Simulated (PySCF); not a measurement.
## Electronic structure of CH9ClO2Si3 in real space

Input file:

```
{"job": {"kind": "uv", "xc": "B3LYP", "basis": "def2-SVPD", "nstates": 8, "ntriplets": 3}, "charge": 0, "multiplicity": 1}
C      2.402995     0.715407     0.018605
O      1.159880     0.090001     0.170472
Si     0.822894    -1.490358     0.256507
Cl     1.612021    -2.439189    -1.323128
O     -0.772502    -1.567997     0.217672
Si    -2.153602    -0.785955    -0.218645
Si    -1.778269     1.485644    -0.191006
H      2.982346     0.241778    -0.777134
H      2.220436     1.759738    -0.233360
H      2.970840     0.660881     0.949835
H      1.248000    -2.119396     1.491304
H     -3.081650    -1.338473     0.774022
H     -2.486293    -1.364668    -1.528449
H     -1.150979     1.987232     1.037738
H     -0.947249     1.970649    -1.301604
H     -3.056468     2.203651    -0.312746
```

Command:

```sh
OMP_NUM_THREADS=1 python probes_run.py task.json out
```

Geometry: GFN2-xTB.

Level of theory: B3LYP/def2-SVPD, SCF density, gas phase in PySCF.

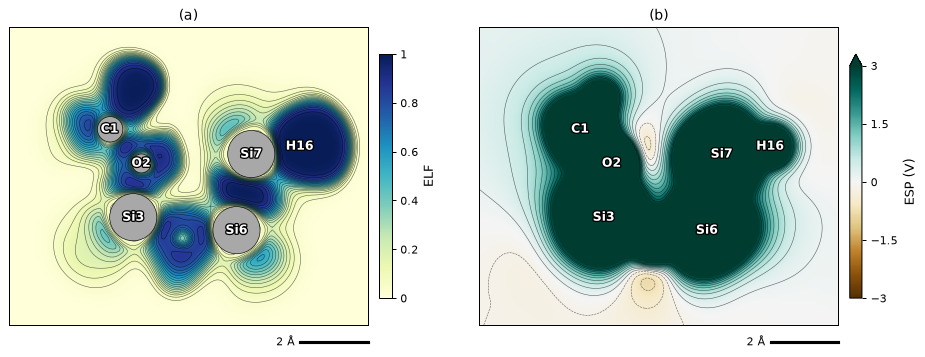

Figure 1. (a) electron localisation function; (b) molecular electrostatic potential on the plane of atoms Si6, Si7 and H16. Grey discs cover the atomic cores in the ELF map.

**Interpret the plot.**

- Atoms in the plane: C, O, Si and H.
- C–O (1.40 Å): the ELF peaks at about 0.90 between the atoms; a polar covalent bond.
- Si–Si (2.30 Å): the ELF peaks at about 1 between the atoms (a covalent bond).
- Si–H (1.47 Å): the ELF climbs to about 1 towards the hydrogen, as it does in any bond to H.
- The ELF also peaks beside O5, away from the bonds: lone-pair regions.
- In this plane, outside the dense part of the molecule, the potential is most negative (−0.8 V) near O5, which lies off the plane.

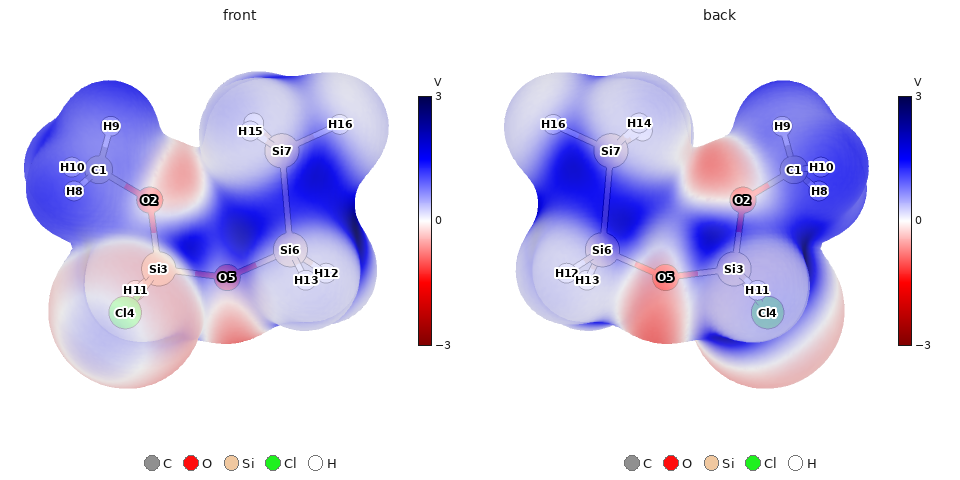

Figure 2. The electrostatic potential painted on the density surface at 0.004 e/bohr³, seen from the front and from behind; the colour scale runs from red (negative) to blue (positive).

**Which sites attract a positive test charge, and which a negative one?**

A positive charge is drawn to the negative regions and a negative charge to the positive ones. The most negative region (about −0.8 V) lies over O5, the most positive (about +2.6 V) over Si3 and Si6. Cl4 shows a σ-hole: about +0.3 V at the tip opposite its bond, against about −0.2 V on its flanks.

**How polar is the molecule by this calculation?**

Its dipole moment is 1.56 D.

Run time: the TDDFT B3LYP/def2-SVPD run behind this (16 atoms in its input) needed 71 s of wall time on one thread of Intel Xeon Platinum 8259CL, with a peak memory of 1 GiB. The host was shared with other jobs.
